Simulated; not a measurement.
# Band gap of TeWO (2H monolayer (Janus)) from density functionals to GW, part 2 of 2

Aim: the gap of TeWO (2H monolayer (Janus)) at several levels of theory on one structure, with the time that each takes.

Density functionals, hybrids and G0W0, plane waves, PAW. Known limits of the many-body steps: finite bands, screening cutoff and k mesh; no spin-orbit coupling in G0W0; screening cutoff under 40 eV in some runs; crude mesh.

So far. Step 5 (HSE06 on the 6×6×1 mesh): Over mesh and listed points the gap is 1.239 eV, from k = Γ to k = (0.400, 0.000, 0.000). The least direct gap found is 2.265 eV, at k = (0.111, 0.444, 0.000). On the 6×6×1 mesh alone the same run gives 1.263 eV, so that mesh misses an edge of HSE06: 1.263 − 1.239 = +0.024 eV. HSE06 against PBE: 1.239 − 0.701 = +0.538 eV. The runs also differ in mesh (9×9×1 and 6×6×1), so how much of this comes from the functional alone is not known.

In doubt: masses and optical values from hybrid runs of this build are listed as unsure, which bears on the screening that GW takes from such a start.

### 7. G0W0@PBE, 6×6×1 mesh, 499 empty bands, screening to 90 eV, PAW set soft_1 files

G0W0 replaces the xc potential by a self-energy built once from the orbitals of the start. Levels are corrected in the window of bands that the input names, at points of the mesh.

This step: G0W0 on PBE, plane waves, PAW; PAW set soft_1.

The input, input.yaml:

```yaml
crystal:
  lattice:
    - [3.1874273731, 0.0, 0.0]
    - [-1.5937136866, 2.7603930778, 0.0]
    - [0.0, 0.0, 29.3]
  atoms:
    - { symbol: W, position: [0.3333333333, 0.6666666667, 0.5153992336] }
    - { symbol: O, position: [0.6666666667, 0.3333333333, 0.5520064464] }
    - { symbol: Te, position: [0.6666666667, 0.3333333333, 0.4479935536] }
  periodic: [true, true, false]
kpoints:
  mp_grid: { grid: [6, 6, 1] }
hamiltonian:
  xc: pbe
  pseudopotentials: { kind: paw, paw: { folder: soft_1 } }
scf:
  occupations: { method: fixed }
  convergence: { dr2_threshold: 1.0e-10 }
gw:
  n_empty_bands: 499
  ecut_chi: 90.0
  qp_bands: [v2, c2]
  qp_kpoints: band_edges
  screening: { model: contour_deformation }
```

Command:

```console
dft run input.yaml --threads 8 --pin off --max-ram 17510MiB --backend cpu --events-out ev --progress --plain --runs-dir out
```

Numbers of over 12 decimals in the logs are rounded to 6 here.

The log of the run:

```text
[...]
Crystal: 3 atoms, lattice volume = 257.798 Å³
Basis set: ecut = 420 eV, 5113 PW (Γ)
Bands: 22, of which v1, the nominal top of the filled ones, is band 18 counted from 1 (17 counted from 0)
Symmetry: 6 space group operations
[...]
k-points: 7 of 36 (time reversal used)
[...]
1    20     -2.3194   -16.2613    -3.9298   -20.7611  0.7027    -1.7342    -1.7494  root
[...]
6    17     -7.4666   -20.9071     2.7851   -17.7933  0.7019    -7.7991    -7.7953  root
     6    18     -5.8638   -18.4172     0.8064   -17.3658  0.7130    -6.1108    -6.1088  root
     6    19     -3.8339   -15.1495    -3.9502   -19.5400  0.7012    -3.3851    -3.3935  root
     6    20     -3.0140   -14.7984    -3.7139   -19.0252  0.7096    -2.4914    -2.5012  root
[key lines of the parts left out:]
SCF converged after 15 iterations
Free energy (F): -17932.751478 eV
Fermi energy:    -4.596438 eV
```

Wall time 3.5 min (8 threads of Arm Neoverse V1, shared host); peak memory 7.1 GiB.

Numbers from this step:

* bands summed: 517
* plane waves in the screening matrix: 543
* G0W0 gap over the corrected points: 1.240 eV
* k of the valence top: 0, 0, 0
* k of the conduction bottom: 0, -0.5, 0
* starting gap on the mesh: 0.7164 eV
* Z at the valence top: 0.7069
* Z at the conduction bottom: 0.7211
* least direct G0W0 gap over the corrected points: 2.435 eV

Over all 7 irreducible mesh points the G0W0 gap is 1.240 eV, from k = Γ to k = (0.000, -0.500, 0.000). The PBE gap of this run on the mesh is 0.716 eV. The two states that bound the G0W0 gap lie that far apart at the start, so the correction of the gap is 1.240 − 0.716 = +0.524 eV. The program's warnings for this run: metallic iterate.

### 8. G0W0@HSE06, 6×6×1 mesh, 232 empty bands, screening to 54 eV, PAW set soft_1 files

This step: G0W0 on HSE06, plane waves, PAW; PAW set soft_1.

input.yaml: that of step 7 with these lines changed.

```diff
@@ -13,3 +13,3 @@
 hamiltonian:
-  xc: pbe
+  xc: hse06
   pseudopotentials: { kind: paw, paw: { folder: soft_1 } }
@@ -17,6 +17,5 @@
   occupations: { method: fixed }
-  convergence: { dr2_threshold: 1.0e-10 }
 gw:
-  n_empty_bands: 499
-  ecut_chi: 90.0
+  n_empty_bands: 232
+  ecut_chi: 54.0
   qp_bands: [v2, c2]
```

The log of the run:

```text
[...]
Crystal: 3 atoms, lattice volume = 257.798 Å³
Basis set: ecut = 420 eV, 5113 PW (Γ)
Bands: 22, of which v1, the nominal top of the filled ones, is band 18 counted from 1 (17 counted from 0)
Symmetry: 6 space group operations
[...]
k-points: 7 of 36 (time reversal used)
[...]
1    19     -2.7496   -13.2624    -3.2975   -17.1340  0.7602    -2.1668    -2.1756  root
     1    20     -2.0946   -15.7829    -3.5200   -19.9553  0.7400    -1.4332    -1.4423  root
[...]
6    17     -8.3086   -20.4108     2.5940   -18.1249  0.7416    -8.0023    -8.0005  root
     6    18     -6.3894   -18.3865     0.9435   -17.6485  0.7502    -6.1848    -6.1840  root
     6    19     -3.7237   -14.9427    -3.5927   -19.0845  0.7425    -3.1667    -3.1746  root
     6    20     -2.8925   -14.2810    -3.3565   -18.2466  0.7512    -2.2724    -2.2834  root
[key lines of the parts left out:]
Free energy (F): -17937.559678 eV
Fermi energy:    -5.026565 eV
```

It took 2.3 min on 8 threads; peak memory 3.4 GiB; 17 min of CPU time.

This step gave:

- bands summed: 250
- plane waves in the screening matrix: 197
- G0W0 gap over the corrected points: 1.456 eV
- k of the valence top: 0, 0, 0
- k of the conduction bottom: 0, -0.5, 0
- starting gap on the mesh: 1.263 eV
- Z at the valence top: 0.7483
- Z at the conduction bottom: 0.7588
- least direct G0W0 gap over the corrected points: 2.701 eV

Over all 7 irreducible mesh points the G0W0 gap is 1.456 eV, from k = Γ to k = (0.000, -0.500, 0.000). The HSE06 gap of this run on the mesh is 1.263 eV. The two states that bound the G0W0 gap lie that far apart at the start, so the correction of the gap is 1.456 − 1.263 = +0.193 eV. G0W0@HSE06 against G0W0@PBE with 250 bands (a further run, in the table below): 1.456 − 1.243 = +0.213 eV, with the same mesh, files and cutoffs, and both edges at the same k points. The program's warnings for this run: metallic iterate.

### 9. Gap and time by level

Each gap is the least one over the points named; times are wall times on shared hosts, not benchmarks. A G0W0 time includes the run's own self-consistent start. Runs with listed points see these and the mesh alone, so an edge that moves elsewhere is missed. Rows marked * are further runs, not shown as steps, whose inputs differ from the G0W0 step on the same start in the columns given; solver thresholds can differ too.

| level | mesh | files, cutoff | bands summed, screening | points | gap (eV) | valence top | conduction bottom | least direct gap (eV) | time |
| --- | --- | --- | --- | --- | --- | --- | --- | --- | --- |
| PBE | 9×9×1 | soft_1 PAW, 420 eV | - | mesh and path | 0.701 | Γ | (0.400, 0.000, 0.000) | 1.598 | 3.3 s |
| PBE+SOC | 9×9×1 | soft_1 PAW, 420 eV | - | mesh and path | 0.543 | Γ | (0.400, 0.000, 0.000) | 1.378 | 19 s |
| r2SCAN | 9×9×1 | soft_1 PAW, 500 eV | - | mesh and listed points | 0.829 | Γ | (0.400, 0.000, 0.000) | 1.757 | 5.1 s |
| HSE06 | 6×6×1 | soft_1 PAW, 420 eV | - | mesh and listed points | 1.239 | Γ | (0.400, 0.000, 0.000) | 2.265 | 41 s |
| PBE0 | 6×6×1 | soft_1 PAW, 420 eV | - | mesh and listed points | 1.934 | Γ | (0.400, 0.000, 0.000) | 2.950 | 39 s |
| G0W0@PBE* | 6×6×1 | soft_1 PAW, 420 eV | 100, 27 eV | all 7 irreducible mesh points | 1.401 | Γ | (0.000, -0.500, 0.000) | 2.422 | 11 s |
| G0W0@PBE* | 6×6×1 | soft_1 PAW, 420 eV | 250, 54 eV | all 7 irreducible mesh points | 1.243 | Γ | (0.000, -0.500, 0.000) | 2.410 | 42 s |
| G0W0@PBE | 6×6×1 | soft_1 PAW, 420 eV | 517, 90 eV | all 7 irreducible mesh points | 1.240 | Γ | (0.000, -0.500, 0.000) | 2.435 | 3.5 min |
| G0W0@PBE* | 6×6×1 | soft_1 PAW, 420 eV | 936, 135 eV | all 7 irreducible mesh points | 1.275 | Γ | (0.000, -0.500, 0.000) | 2.451 | 16 min |
| G0W0@PBE* | 9×9×1 | soft_1 PAW, 420 eV | 250, 54 eV | all 12 irreducible mesh points | 1.248 | Γ | (0.000, 0.444, 0.000) | 2.202 | 2.2 min |
| G0W0@PBE* | 3×3×1 | soft_1 PAW, 420 eV | 250, 54 eV | all 3 irreducible mesh points | 1.202 | Γ | (0.000, 0.333, 0.000) | 2.548 | 13 s |
| G0W0@HSE06 | 6×6×1 | soft_1 PAW, 420 eV | 250, 54 eV | all 7 irreducible mesh points | 1.456 | Γ | (0.000, -0.500, 0.000) | 2.701 | 2.3 min |

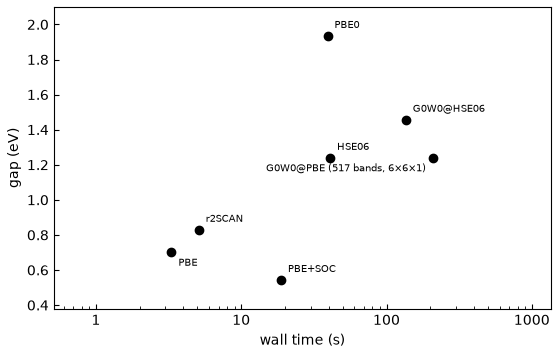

Gap against wall time for the runs shown as steps.

### 10. Outcome

```
PBE, over mesh and path                                         : 0.701 eV
PBE+SOC, over mesh and path                                     : 0.543 eV
r2SCAN, over mesh and listed points                             : 0.829 eV
HSE06, over mesh and listed points                              : 1.239 eV
PBE0, over mesh and listed points                               : 1.934 eV
G0W0@PBE (517 bands, 6×6×1), over all 7 irreducible mesh points : 1.240 eV
G0W0@HSE06, over all 7 irreducible mesh points                  : 1.456 eV
known limits                                                    : finite bands, screening cutoff and k mesh; no spin-orbit coupling in G0W0; screening cutoff under 40 eV in some runs; crude mesh
```

What this shows: The rows run from 0.543 eV (PBE+SOC) to 1.934 eV (PBE0). They differ in mesh, plane-wave cutoff, bands and screening cutoff of G0W0 and the points over which the gap was sought as well as in level, so only pairs that share these are like for like. PBE+SOC against PBE: 0.543 − 0.701 = −0.158 eV, with the same mesh, set of files (read in its fully relativistic form for the spin-orbit run) and cutoff, and both edges at the same k points. PBE0 against HSE06: 1.934 − 1.239 = +0.695 eV, with the same mesh, files and cutoff, and both edges at the same k points. G0W0@HSE06 against G0W0@PBE with 250 bands: 1.456 − 1.243 = +0.213 eV, with the same mesh, files and cutoffs, and both edges at the same k points. G0W0@PBE (517 bands, 6×6×1) moves the gap of its own start on the mesh by 1.240 − 0.716 = +0.524 eV, between the same two levels. Over mesh and path, PBE puts the conduction bottom at k = (0.400, 0.000, 0.000), where no G0W0 correction was computed. The G0W0 gap over the whole zone is therefore not known from this run; at its settings it can only be equal to or under the 1.240 eV found, and no correction is carried over from another point. For the start itself the gap is 0.701 eV over mesh and path and 0.716 eV on the mesh of the G0W0 run, in runs that differ in mesh (9×9×1 and 6×6×1). G0W0@HSE06 moves the gap of its own start on the mesh by 1.456 − 1.263 = +0.193 eV, between the same two levels. Over mesh and listed points, HSE06 puts the conduction bottom at k = (0.400, 0.000, 0.000), where no G0W0 correction was computed. The G0W0 gap over the whole zone is therefore not known from this run; at its settings it can only be equal to or under the 1.456 eV found, and no correction is carried over from another point. For the start itself the gap is 1.239 eV over mesh and listed points and 1.263 eV on the mesh of the G0W0 run. What spin-orbit coupling does to the G0W0 levels was not computed, so no sum with the G0W0 gap is formed. For G0W0@PBE: from 100 bands and 27 eV to 936 bands and 135 eV the gap moves by 1.275 − 1.401 = −0.126 eV (rung by rung 1.401, 1.243, 1.240, 1.275 eV); bands and screening cutoff rise together, so their parts are not told apart. The gap turns back along the series (1.401, 1.243, 1.240, 1.275 eV), so no line is drawn and the limit is not known. The other G0W0 rows are shown at one basis each (250 bands), so their distance from the limit is not known here. With the 9×9×1 mesh in place of the 6×6×1 mesh and all else as in the G0W0@PBE row with 250 bands, the gap differs by 1.248 − 1.243 = +0.005 eV, and that of the start by 0.705 − 0.716 = −0.011 eV; an edge lies at another k point, so this need not be the shift of one pair of states. With the 3×3×1 mesh in place of the 6×6×1 mesh and all else as in the G0W0@PBE row with 250 bands, the gap differs by 1.202 − 1.243 = −0.041 eV, and that of the start by 0.732 − 0.716 = +0.016 eV; an edge lies at another k point, so this need not be the shift of one pair of states. For G0W0@PBE (517 bands, 6×6×1): the program's warnings for this run: metallic iterate. For G0W0@HSE06: the program's warnings for this run: metallic iterate. For the further run with 100 bands on the 6×6×1 mesh, the program warns: metallic iterate. For the further run with 250 bands on the 6×6×1 mesh, the program warns: metallic iterate. For the further run with 936 bands on the 6×6×1 mesh, the program warns: metallic iterate. For the further run with 250 bands on the 9×9×1 mesh, the program warns: metallic iterate. The G0W0 runs are scalar-relativistic. G0W0 is shown with one set of atomic data (soft_1 PAW), so the error from the files is not known here. A screening cutoff under 40 eV is crude: G0W0@PBE with 100 bands at 27 eV. The 3×3×1 mesh is crude for this cell: the images of its supercell lie only 10 Å apart.

[Paths, hosts, dates, memory and timing lines, banners, echoed tables and standing remarks are left out of the program output.]

[Logs are printed without paths, hosts, clocks, repeated set-up lines and the standing remarks that a program may print on its own settings, such as how far it seeks lower states.]

[Runs of the session that timed out or met a known fault of the program may be left out.]

[Cells called generated may have been cut or substituted from an entry of the Crystallography Open Database or the Materials Project.]

[Hosts, paths, dates, database ids (printed as entryN), source tags and the programs' standing remarks are cut or masked in the printed files.]
